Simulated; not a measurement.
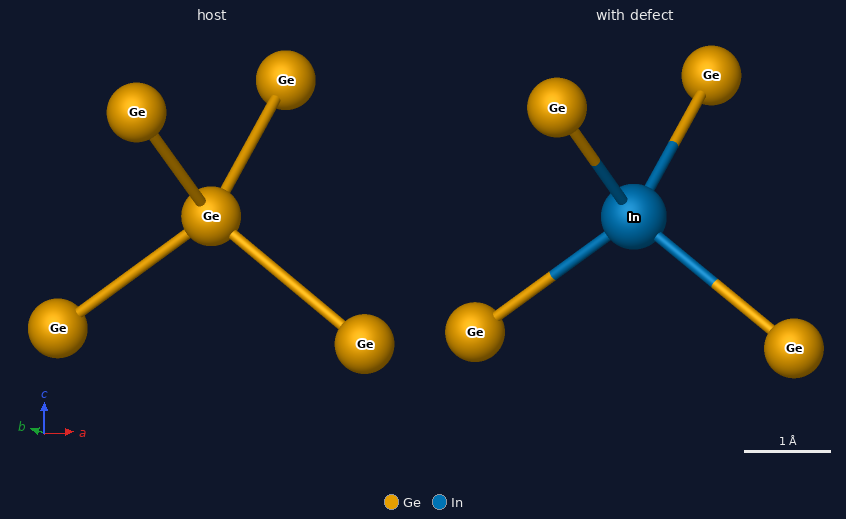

Left: perfect Ge. Right: the same region with one point defect, after relaxing the atoms in a supercell of 64 sites. A ball-and-stick model of the atoms within 3.3 Å of one point, seen slightly off an axis.

All numbers below come from DFT, HSE06, PAW, plane waves. Set-up: plane-wave cutoff 420 eV; k-point mesh 1 × 1 × 1; mesh shifted by (0.25, 0.25, 0.25); no spin polarisation. Fermi-Dirac smearing of 0.01 eV. A uniform background neutralises the charged cell. The axes drawn are those of the host's conventional cell.

### Which defect is it?

A germanium atom is replaced by indium.

The charge state of the cell is −1.

### How does the lattice respond?

In the host the Ge atom has 4 Ge at 2.46 Å; the In atom ends with 4 Ge at 2.55 Å. Of the host's atoms, a germanium atom moves furthest from its site, by 0.09 Å.

Limits of the set-up: the cell is charged, on a uniform background, and energies carry no finite-size correction.

Cost: the HSE06 relaxation behind this (64 atoms in its input) needed 40 s (wall time) on one NVIDIA GB200 GPU, with 8 threads of Arm Neoverse V2. The machine was shared with other jobs. The program was a development build.
